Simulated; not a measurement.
**SnH4ClF: geometry relaxation**

The run: geometry relaxation of SnH4ClF. Method and program: RKS PBE0-D4/def2-SVP.

The input holds or restrains some coordinates. It belongs to a series of runs on one base structure; here: pulled along the bonds that form and break, towards end A.

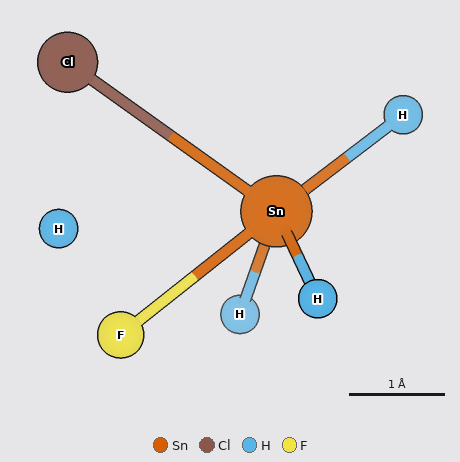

**Figure 1.** The input geometry (ball-and-stick view, seen at a tilt). Sticks mark near contacts. Bond lengths as drawn: Cl–Sn 2.76 Å, F–Sn 2.17 Å and H–Sn 1.74 Å.

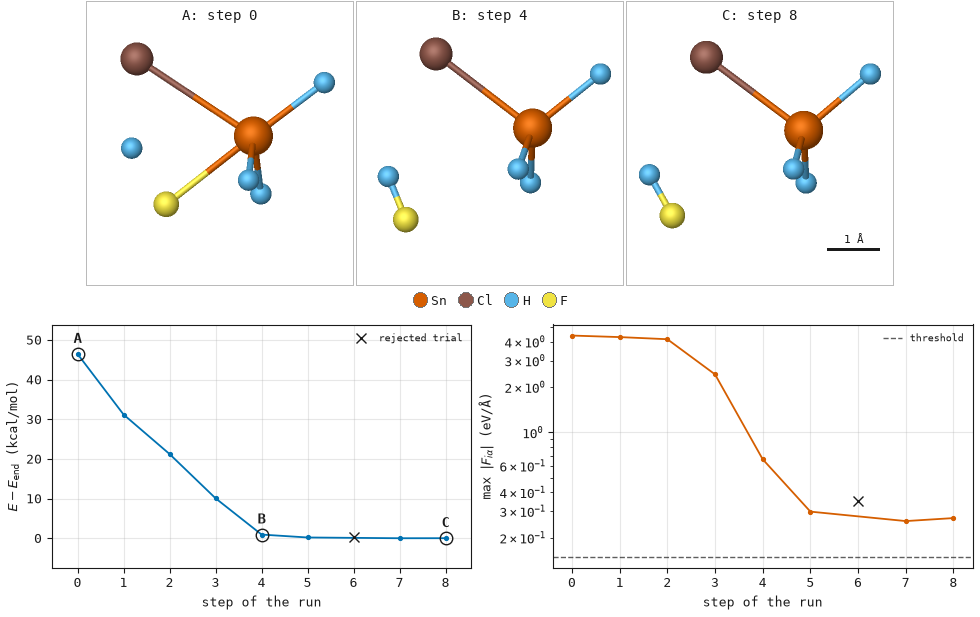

**Figure 2.** Frames of the restrained relaxation (ball-and-stick view, seen at a tilt) above the curves, on which the letters mark them (the first geometry is step 0 here and step 1 in the log).

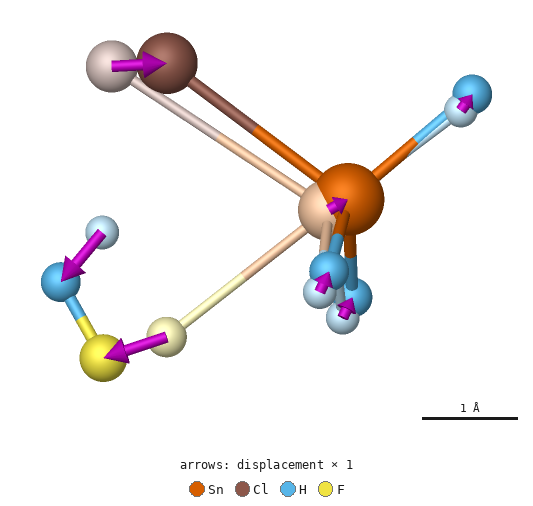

**Figure 3.** Start (faint) and end (solid) with the displacements as pink arrows, at true length (ball-and-stick view, seen at a tilt). The two geometries are laid on each other by the best rigid fit. F6 moves most after the best rigid fit: 0.70 Å. By element the largest moves are F 0.70 Å, H 0.68 Å, Cl 0.58 Å, Sn 0.23 Å. Among the contacts that change: Sn1–F6 2.170 → 3.071 Å, F6–H7 1.302 → 0.924 Å, Sn1–Cl2 2.760 → 2.403 Å, Sn1–H4 1.739 → 1.701 Å. New bonds form: F6–H7 (1.30 → 0.92 Å). Bonds break: Sn1–F6 (2.17 → 3.07 Å). Among the angles that change: Cl2–Sn1–H3 109.4° → 102.8°, H4–Sn1–H5 109.5° → 116.0°, Cl2–Sn1–H4 109.5° → 106.5°. Over 8 geometry steps the energy falls by 46.4 kcal/mol. The largest force component goes from 4.4 to 0.27 eV/Å. The line search rejected the trial step at point 6 (counted from 0) and went back. (Atoms are counted from 1 in the order of the input.)

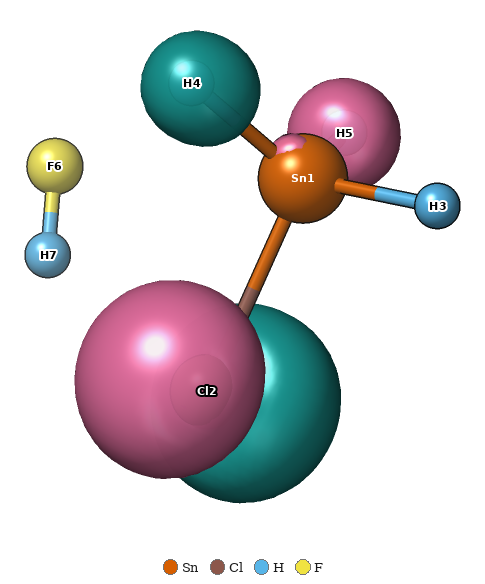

**Figure 4.** The HOMO at ±0.15 Å⁻³ᐟ² (teal and pink are the two phases), seen at a tilt. Its energy is −8.57 eV.

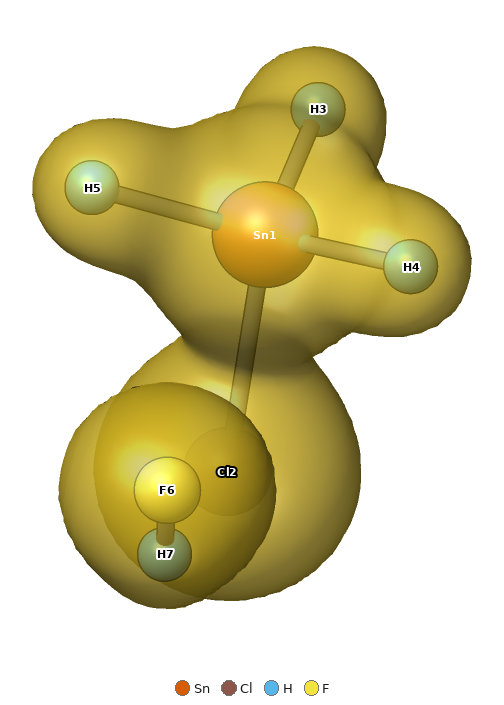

**Figure 5.** Isosurface of the total electron density at 0.3 e/Å³ (yellow), seen at an oblique angle. At this value the surface falls into two separate pieces. It is pinched off along the Sn···F (3.07 Å) contacts. On the grid the lowest density along these lines, outside the cores, is 0.07 e/Å³ (Sn···F, 3.07 Å), 0.48 e/Å³ (Sn–Cl, 2.40 Å), 2.3 e/Å³ (F–H, 0.92 Å) and 0.76 e/Å³ (Sn–H, 1.70 Å).

The input and output of the run follow.

The input
```yaml
crystal:
  periodic: [false, false, false]
  atoms:
    - { symbol: Sn, position_ang: [0.0, 0.0, 0.0] }
    - { symbol: Cl, position_ang: [0.0, 0.0, 2.76] }
    - { symbol: H, position_ang: [1.6408, 0.0, -0.5794] }
    - { symbol: H, position_ang: [-0.8195, 1.4198, -0.5794] }
    - { symbol: H, position_ang: [-0.8195, -1.4198, -0.5794] }
    - { symbol: F, position_ang: [-2.0593, 0.0, 0.6842] }
    - { symbol: H, position_ang: [-1.5155, 0.0, 1.8676] }
basis:
  gaussian: { orbitals: def2-SVP }
hamiltonian:
  xc: pbe0
  dispersion: d4
relax:
  f_tol: 0.15
  max_steps: 25
  restrain:
    - { distance: [0, 5], at: 3.07, k: 30.0 }
    - { distance: [6, 1], at: 2.57, k: 30.0 }
    - { distance: [0, 1], at: 2.41, k: 30.0 }
    - { distance: [6, 5], at: 0.92, k: 30.0 }
output:
  orbitals: {}
```

Run as:
```bash
dft run input.yaml --threads 1 --pin off --max-ram 2048MiB --backend cpu --events-out ev --progress --plain --runs-dir out
```

The program's output
```
The last accepted step is kept in [file] (removed where the run ends without a failure and the disk answers)
Engine: dft, aarch64-unknown-linux-gnu
Functional definition: PBE0
  parameter a = 0.25
  parameter kappa = 0.804
  parameter beta = 0.06672455060314922
  exchange = (1 - a)*pbe_x(kappa = kappa, mu = beta*pi^2/3) + a*exact_x
  correlation = pbe_c(beta = beta)
904 factors; integrals over basis functions are off by at most 3.3e-4 eV
mean field evaluation 1: about -21119.9233 eV, gradient 3.2e1 eV
mean field evaluation 2: about -21116.0000 eV, gradient 5.9e1 eV
mean field evaluation 4: about -21121.7912 eV, gradient 2.0e0 eV
mean field evaluation 8: about -21121.8300 eV, gradient 5.1e-2 eV
mean field evaluation 16: about -21121.8300 eV, gradient 3.4e-5 eV
mean field -21121.82998536 eV, -776.2129350713 hartree, gradient 3.4e-5 eV, S^2 0.000000; 0 other end points of the search recorded, 0 dependent functions left out
the calculation of the forces begins
reference -21121.83001314 eV, -776.2129360922 hartree; 26, 26 occupied and 52, 52 virtual orbitals, 904 factors
relax step   1: F+E_penalty+E_count = -21121.93656674 eV  Δ(F+E_penalty+E_count) = +0.000e0 eV  max|allowed force component| = 4.397e0 eV/Å  E_restraint = 26.05335397 eV  max|allowed force component, restraints' pulls added| = 2.631e1 eV/Å  Δτ_max = 0.0000 Å  (27 SCF iters, accepted)
  distance Sn 0 - F 5 = 2.1700 Å
  distance H 6 - Cl 1 = 1.7587 Å
  distance Sn 0 - Cl 1 = 2.7600 Å
  distance H 6 - F 5 = 1.3024 Å
these checks for a lower state are left out or cut short: starts, cluster_reference, orbital_swaps, neighbouring_geometries, increment
904 factors; integrals over basis functions are off by at most 7.0e-4 eV
mean field -21122.49267504 eV, -776.2372884678 hartree, gradient 2.6e-5 eV, S^2 0.000000; 0 other end points of the search recorded, 0 dependent functions left out
[... from here on the field's lines of each further geometry are left out, up to the last ...]
relax step   2: F+E_penalty+E_count = -21122.59844913 eV  Δ(F+E_penalty+E_count) = -6.619e-1 eV  max|allowed force component| = 4.296e0 eV/Å  E_restraint = 11.03240217 eV  max|allowed force component, restraints' pulls added| = 1.864e1 eV/Å  Δτ_max = 0.1942 Å  (34 SCF iters, accepted)
relax step   3: F+E_penalty+E_count = -21123.03037712 eV  Δ(F+E_penalty+E_count) = -4.319e-1 eV  max|allowed force component| = 4.158e0 eV/Å  E_restraint = 3.15053298 eV  max|allowed force component, restraints' pulls added| = 1.033e1 eV/Å  Δτ_max = 0.1948 Å  (29 SCF iters, accepted)
relax step   4: F+E_penalty+E_count = -21123.51441099 eV  Δ(F+E_penalty+E_count) = -4.840e-1 eV  max|allowed force component| = 2.430e0 eV/Å  E_restraint = 0.37271549 eV  max|allowed force component, restraints' pulls added| = 5.373e0 eV/Å  Δτ_max = 0.1949 Å  (28 SCF iters, accepted)
relax step   5: F+E_penalty+E_count = -21123.91107658 eV  Δ(F+E_penalty+E_count) = -3.967e-1 eV  max|allowed force component| = 6.641e-1 eV/Å  E_restraint = 0.00340581 eV  max|allowed force component, restraints' pulls added| = 8.935e-1 eV/Å  Δτ_max = 0.1907 Å  (28 SCF iters, accepted)
relax step   6: F+E_penalty+E_count = -21123.94281680 eV  Δ(F+E_penalty+E_count) = -3.174e-2 eV  max|allowed force component| = 2.985e-1 eV/Å  E_restraint = 0.00254938 eV  max|allowed force component, restraints' pulls added| = 4.192e-1 eV/Å  Δτ_max = 0.1112 Å  (28 SCF iters, accepted)
relax step   7: F+E_penalty+E_count = -21123.93995990 eV  Δ(F+E_penalty+E_count) = +2.857e-3 eV  max|allowed force component| = 3.533e-1 eV/Å  E_restraint = 0.00159152 eV  max|allowed force component, restraints' pulls added| = 1.930e-1 eV/Å  Δτ_max = 0.1071 Å  (29 SCF iters, rejected (line search))
relax step   8: F+E_penalty+E_count = -21123.95116054 eV  Δ(F+E_penalty+E_count) = -8.344e-3 eV  max|allowed force component| = 2.584e-1 eV/Å  E_restraint = 0.00271634 eV  max|allowed force component, restraints' pulls added| = 2.085e-1 eV/Å  Δτ_max = 0.0529 Å  (29 SCF iters, accepted)
the calculation of the forces begins
reference -21123.84588652 eV, -776.2870180726 hartree; 26, 26 occupied and 52, 52 virtual orbitals, 904 factors
relax step   9: F+E_penalty+E_count = -21123.95068924 eV  Δ(F+E_penalty+E_count) = +4.713e-4 eV  max|allowed force component| = 2.705e-1 eV/Å  E_restraint = 0.00165323 eV  max|allowed force component, restraints' pulls added| = 2.623e-2 eV/Å  Δτ_max = 0.0149 Å  (29 SCF iters, accepted)
  distance Sn 0 - F 5 = 3.0706 Å
  distance H 6 - Cl 1 = 2.5634 Å
  distance Sn 0 - Cl 1 = 2.4030 Å
  distance H 6 - F 5 = 0.9242 Å
904 factors; integrals over basis functions are off by at most 1.1e-3 eV
mean field evaluation 96: about -21123.8459 eV, gradient 5.9e-5 eV
mean field -21123.84585903 eV, -776.2870170624 hartree, gradient 2.0e-5 eV, S^2 0.000000; 1 other end points of the search recorded, 0 dependent functions left out
the calculation of the forces begins
reference -21123.84588652 eV, -776.2870180726 hartree; 26, 26 occupied and 52, 52 virtual orbitals, 904 factors
Total energy: -21123.95071673 eV, -776.2908705117 hartree
Atom 0 at     0.216964     0.000000    -0.091453 Å, force     0.022193     0.000000     0.207748 eV/Å
Atom 1 at     0.309979     0.000000     2.309745 Å, force    -0.199509     0.000000    -0.241049 eV/Å
Atom 2 at     1.870208    -0.000000    -0.534728 Å, force    -0.000277    -0.000000     0.000037 eV/Å
Atom 3 at    -0.562390     1.442758    -0.544619 Å, force     0.001509    -0.002282    -0.000652 eV/Å
Atom 4 at    -0.562390    -1.442758    -0.544619 Å, force     0.001509     0.002282    -0.000652 eV/Å
Atom 5 at    -2.623974    -0.000000     1.073673 Å, force    -0.095882    -0.000000    -0.133465 eV/Å
Atom 6 at    -2.221397     0.000000     1.905601 Å, force     0.270458     0.000000     0.168033 eV/Å
Dipole moment:     0.079232     0.000000    -0.294521 e Å
```

Trajectory as extended XYZ (Å, eV, eV/Å), 9 frames, from step=1 to step=9
```
7
Properties=species:S:1:pos:R:3:forces:R:3 step=1 energy=-21121.93657
Sn    0.0000    0.0000    0.0000   -0.3796   0.0000  -1.1878
Cl    0.0000    0.0000    2.7600   -1.0876   0.0000  -2.0094
H     1.6408    0.0000   -0.5794    0.1410   0.0000   0.7268
H    -0.8195    1.4198   -0.5794    0.8201   0.0957   0.0362
H    -0.8195   -1.4198   -0.5794    0.8201  -0.0957   0.0362
F    -2.0593    0.0000    0.6842    0.2297   0.0000   4.3974
H    -1.5155    0.0000    1.8676   -0.5437   0.0000  -1.9995
7
Properties=species:S:1:pos:R:3:forces:R:3 step=2 energy=-21122.59845
Sn    0.1428    0.0000    0.0292   -3.0254   0.0000  -0.0754
Cl    0.1302    0.0000    2.7206   -0.3560   0.0000  -2.1674
H     1.6526    0.0000   -0.5739    1.6382   0.0000  -0.0015
H    -0.8061    1.4163   -0.5767    1.0644  -0.6063   0.5333
H    -0.8061   -1.4163   -0.5767    1.0644   0.6063   0.5333
F    -2.2167    0.0000    0.7980    1.6447   0.0000   4.2956
H    -1.6695    0.0000    1.7530   -2.0304   0.0000  -3.1180
7
Properties=species:S:1:pos:R:3:forces:R:3 step=3 energy=-21123.03038
Sn    0.2459    0.0000    0.0695   -4.1580   0.0000   0.2120
Cl    0.2591    0.0000    2.6530   -0.1442   0.0000  -1.9611
H     1.6912    0.0000   -0.5808    2.3022   0.0000  -0.4426
H    -0.7874    1.3995   -0.5623    1.2005  -0.8339   0.7497
H    -0.7874   -1.3995   -0.5623    1.2005   0.8339   0.7497
F    -2.3519    0.0000    0.8931   -0.5284   0.0000  -0.0825
H    -1.8425    0.0000    1.6634    0.1274   0.0000   0.7747
7
Properties=species:S:1:pos:R:3:forces:R:3 step=4 energy=-21123.51441
Sn    0.2676    0.0000    0.0717   -2.4298   0.0000  -0.3901
Cl    0.3625    0.0000    2.5283   -0.2305   0.0000  -1.1331
H     1.7702    0.0000   -0.5886    1.1407   0.0000  -0.0885
H    -0.7288    1.3635   -0.5225    0.8218  -0.4612   0.5870
H    -0.7288   -1.3635   -0.5225    0.8218   0.4612   0.5870
F    -2.5375    0.0000    0.9527   -1.2352   0.0000  -1.3730
H    -1.9781    0.0000    1.6546    1.1113   0.0000   1.8107
7
Properties=species:S:1:pos:R:3:forces:R:3 step=5 energy=-21123.91108
Sn    0.2354    0.0000   -0.0567   -0.2090   0.0000   0.2143
Cl    0.3795    0.0000    2.3437   -0.2424   0.0000  -0.3033
H     1.8588    0.0000   -0.5647    0.0869   0.0000  -0.0298
H    -0.6328    1.4062   -0.4531    0.1184   0.1005  -0.0365
H    -0.6328   -1.4062   -0.4531    0.1184  -0.1005  -0.0365
F    -2.6443    0.0000    0.9972   -0.3198   0.0000  -0.4724
H    -2.1369    0.0000    1.7603    0.4475   0.0000   0.6641
7
Properties=species:S:1:pos:R:3:forces:R:3 step=6 energy=-21123.94282
Sn    0.2326    0.0000   -0.0816   -0.1576   0.0000   0.2397
Cl    0.3304    0.0000    2.3187   -0.1773   0.0000  -0.2384
H     1.8662    0.0000   -0.5698    0.0740   0.0000  -0.0013
H    -0.5823    1.4363   -0.4906    0.0484   0.0102  -0.0428
H    -0.5823   -1.4363   -0.4906    0.0484  -0.0102  -0.0428
F    -2.6360    0.0000    1.0370   -0.1344   0.0000  -0.2054
H    -2.2017    0.0000    1.8506    0.2985   0.0000   0.2911
7
Properties=species:S:1:pos:R:3:forces:R:3 step=7 energy=-21123.93996 accepted=F
Sn    0.1906    0.0000   -0.0940    0.2268   0.0000   0.1831
Cl    0.3402    0.0000    2.3044   -0.3533   0.0000  -0.2298
H     1.8622    0.0000   -0.4628   -0.0163   0.0000  -0.1028
H    -0.5670    1.4389   -0.5885   -0.0339   0.0219   0.0467
H    -0.5670   -1.4389   -0.5885   -0.0339  -0.0219   0.0467
F    -2.6397    0.0000    1.0971   -0.0540   0.0000  -0.1505
H    -2.1923    0.0000    1.9058    0.2647   0.0000   0.2065
7
Properties=species:S:1:pos:R:3:forces:R:3 step=8 energy=-21123.95116
Sn    0.2151    0.0000   -0.0863    0.0022   0.0000   0.1834
Cl    0.3143    0.0000    2.3154   -0.2129   0.0000  -0.2584
H     1.8641    0.0000   -0.5405    0.0222   0.0000   0.0066
H    -0.5621    1.4459   -0.5386    0.0032  -0.0239   0.0094
H    -0.5621   -1.4459   -0.5386    0.0032   0.0239   0.0094
F    -2.6309    0.0000    1.0677   -0.0066   0.0000   0.0199
H    -2.2114    0.0000    1.8945    0.1886   0.0000   0.0297
7
Properties=species:S:1:pos:R:3:forces:R:3 step=9 energy=-21123.95069
Sn    0.2170    0.0000   -0.0915    0.0222   0.0000   0.2077
Cl    0.3100    0.0000    2.3097   -0.1995   0.0000  -0.2410
H     1.8702    0.0000   -0.5347   -0.0003   0.0000   0.0000
H    -0.5624    1.4428   -0.5446    0.0015  -0.0023  -0.0007
H    -0.5624   -1.4428   -0.5446    0.0015   0.0023  -0.0007
F    -2.6240    0.0000    1.0737   -0.0959   0.0000  -0.1335
H    -2.2214    0.0000    1.9056    0.2705   0.0000   0.1680
```

Results in brief

```tsv
quantity	value
outcome	converged under the restraints of the input
total energy	−21123.9507 eV
mean-field energy	−21123.8459 eV
largest force (length of the vector) at the end, held atoms and coordinates included	0.318 eV/Å
hardware	1 thread of Arm Neoverse V2, 24 GiB of memory available, shared host
wall time	32 s
peak memory	0.16 GiB
```
